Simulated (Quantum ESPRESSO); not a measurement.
# MnPt: energy over the lowest, ferro ++ against volume, fitted and tested on a withheld row

System: MnPt, 2 Mn and 2 Pt in the cell, space group P4/mmm. From the study “How volume moves the moments of MnPt”.

Method: PBE; plane waves with GBRV 1.5 PBE potentials (Quantum ESPRESSO 7.5). Settings shared by all rows: cutoff 544.23 eV, 8×8×8 k-mesh, fermi-dirac occupations, smearing width 0.05 eV.

Results; the value marked ? is withheld:

| volume (factor) | energy over the lowest, ferro ++ (meV an atom) |
| --- | --- |
| 0.88 | 357.9 |
| 0.91 | 280.3 |
| 0.94 | 224.7 |
| 0.97 | 188.8 |
| 1 | 170.2 |
| 1.03 | 166.5 |
| 1.06 | 175.5 |
| 1.09 | ? |
| 1.12 | 223.5 |

**Question.** Choose a law, fit it, and give the withheld energy over the lowest, ferro ++ (volume = 1.09 factor).

**Law.** Energy against volume follows the Birch–Murnaghan form, which is a polynomial in the Eulerian strain: third order, a cubic in t = (V/1)^(−2/3) − 1. In symbols, E = c0 + c1 t + c2 t² + c3 t³, with energy over the lowest, ferro ++ in meV an atom.

**Fit.** Least squares on 8 rows gives c0 = 170.466, c1 = 546.713, c2 = 17557.6 and c3 = 73.386.

| volume (factor) | t | computed | fit | computed − fit |
| --- | --- | --- | --- | --- |
| 0.88 | 0.088959 | 357.9 | 358.10 | -0.20 |
| 0.91 | 0.064892 | 280.3 | 279.90 | 0.40 |
| 0.94 | 0.042113 | 224.7 | 224.63 | 0.07 |
| 0.97 | 0.020514 | 188.8 | 189.07 | -0.27 |
| 1 | 0 | 170.2 | 170.47 | -0.27 |
| 1.03 | -0.019513 | 166.5 | 166.48 | 0.02 |
| 1.06 | -0.038101 | 175.5 | 175.12 | 0.38 |
| 1.12 | -0.072769 | 223.5 | 223.63 | -0.13 |

The slope vanishes at t = -0.01557, so the minimum lies at V = 1 × (1 + t)^(−3/2) = 1.024. That is the minimum of this magnetic state alone.

Shape and fractional positions are held, so this modulus can lie above that of a cell free to relax.

**Prediction.** At volume = 1.09 factor, t = -0.055833, so the law predicts 194.66 meV an atom. The computed value is 195.2 meV an atom, 0.54 above the prediction. The row lies between fitted rows, so this is an interpolation. The miss is 2.1 times the rms residual of the fit, 0.25.

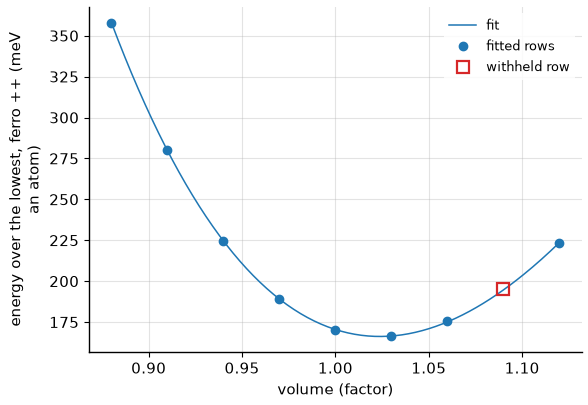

The rows, the fitted law and the withheld row.

Measured cost of this study's runs, whether or not they are used above (Quantum ESPRESSO's pw.x, SCF, MnPt, 4 atoms, k-mesh 8×8×8, cutoff 544.2 eV), all on 4 MPI ranks of Intel Xeon at 2.70GHz, shared host:

| level | runs | wall time |
| --- | --- | --- |
| PBE, spin-polarised | 18 | 48 to 81 s each |
| PBE | 9 | 23 to 36 s each |

[Hosts, paths, dates, database ids (printed as entryN), source tags and the programs' standing remarks are cut or masked in the printed files.]

[Where a cell is said to come from a database of computed structures, the database is the Materials Project.]
